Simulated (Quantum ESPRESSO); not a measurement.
# Gap and tunnelling decay at a withheld lattice constant: GaN, zinc blende or diamond type

Method. Quantum ESPRESSO 7.5 (pw.x, pwcond.x with ikind = 0), PBE, GBRV ultrasoft, cubic crystals. κ is the slowest decay along [001] at mid-gap among three points across the current.

```tsv
a (Å)	gap on the mesh (eV)	κ (1/Å)
4.277	2.737	0.204
4.413	2.144	0.163
4.686	0.997	0.080
4.823	0.460	0.037
```

One more run was made and is withheld. What are gap and κ at a = 4.550 Å?

**Worked estimate.** A line through the rows at 4.413 and 4.686 Å gives a gap of 2.144 + 0.502 × (0.997 − 2.144) = 1.57 eV and κ = 0.121 1/Å. The two-band model κ = 0.5123 √(m* E_g/4) needs m* = 0.189 at 4.413 Å; with that mass and the new gap, κ = 0.139 1/Å.

**Check.** The gap is 1.558 eV and κ = 0.121 1/Å. The line misses the gap by +0.010 eV and κ by +0.3 %; the two-band estimate misses κ by +15.2 %.

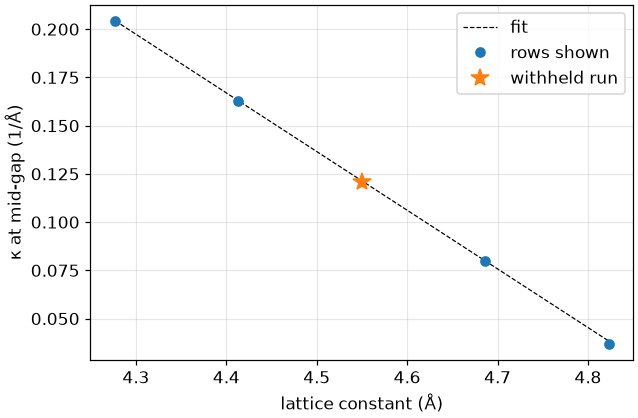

The rows shown, the fit and the withheld run.

**Limits.** The structure type is imposed. Local and semilocal gaps and decay constants are too small; no spin-orbit coupling. For an indirect gap m* is a fitting number alone.

Measured cost of this study's runs, whether or not they are used above (PBE, GaN, 4 atoms), all on 4 MPI ranks of Intel Xeon at 2.70GHz, shared host:

| program | run | k-mesh | cutoff | runs | wall time |
| --- | --- | --- | --- | --- | --- |
| Quantum ESPRESSO's pw.x | SCF | 8×8×6 | 40 Ry | 5 | 10 to 12 s each |
| Quantum ESPRESSO's pwcond.x | complex bands | – | – | 5 | 76 s to 2.2 min each |

Each time is that of one step. Some steps read the files of earlier runs, which need not all be listed here.

[Logs are printed without paths, hosts, clocks, repeated set-up lines and the standing remarks that a program may print on its own settings, such as how far it seeks lower states.]
